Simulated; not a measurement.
```json
{"atom": "Si", "x (Å)": "0.3847", "y (Å)": "0.0491", "z (Å)": "0.1555"}
{"atom": "C", "x (Å)": "0.4257", "y (Å)": "-0.0047", "z (Å)": "2.0435"}
{"atom": "H", "x (Å)": "-0.6079", "y (Å)": "0.0726", "z (Å)": "2.4349"}
{"atom": "H", "x (Å)": "0.8685", "y (Å)": "-0.9537", "z (Å)": "2.4064"}
{"atom": "H", "x (Å)": "1.0195", "y (Å)": "0.8362", "z (Å)": "2.4541"}
{"atom": "H", "x (Å)": "1.7746", "y (Å)": "-0.0541", "z (Å)": "-0.4148"}
{"atom": "H", "x (Å)": "-0.2237", "y (Å)": "1.3365", "z (Å)": "-0.3343"}
{"atom": "H", "x (Å)": "-0.4265", "y (Å)": "-1.0944", "z (Å)": "-0.3963"}
{"atom": "N", "x (Å)": "-3.1489", "y (Å)": "0.3683", "z (Å)": "1.0351"}
{"atom": "H", "x (Å)": "-2.7095", "y (Å)": "-0.2471", "z (Å)": "0.3374"}
{"atom": "H", "x (Å)": "-2.6223", "y (Å)": "1.2508", "z (Å)": "0.9920"}
{"atom": "H", "x (Å)": "-2.9281", "y (Å)": "-0.0460", "z (Å)": "1.9504"}
```

Computed with RKS PBE-D4/def2-SVP.

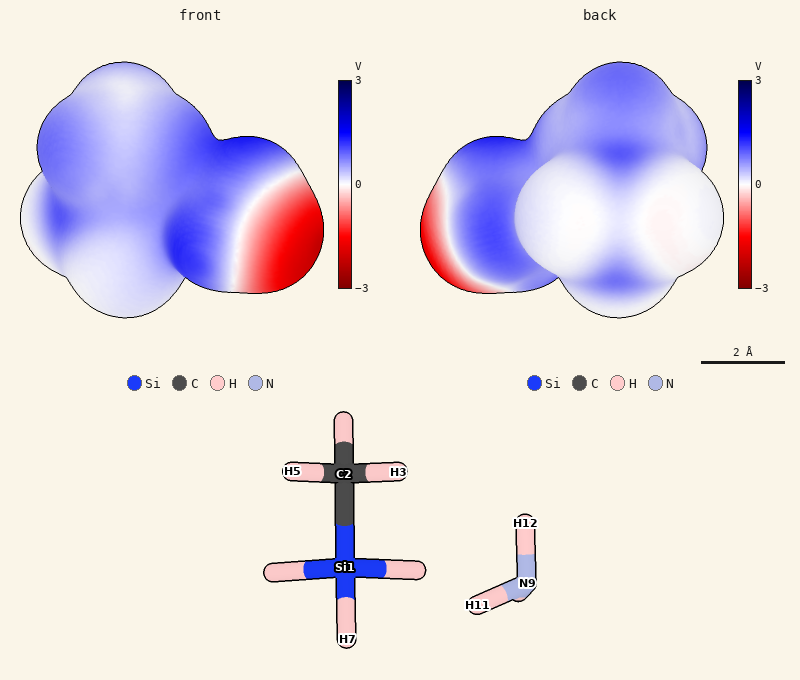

CH6Si···NH3. The electrostatic potential painted on the density surface at 0.002 e/bohr³, seen from the front and from behind; red is negative and blue positive. The bare structure is drawn below in the same view.

Which sites attract a positive test charge, and which a negative one?

A positive charge is drawn to the negative regions and a negative charge to the positive ones. The most negative region (about −2.0 V) lies over N9, the most positive (about +1.3 V) over H12. N9 is a likely acceptor of a hydrogen bond.

Cost: the PBE-D4/def2-SVP relaxation behind this (12 atoms in its input) needed 21 s (wall time) on 2 threads of Arm Neoverse V1, with a peak memory of 0.12 GiB. The command was `dft run input.yaml --threads 2 --pin off --max-ram 3072MiB --backend cpu --events-out ev --progress --plain --runs-dir out`. The host was shared, so the time is rough. The program was a development build.
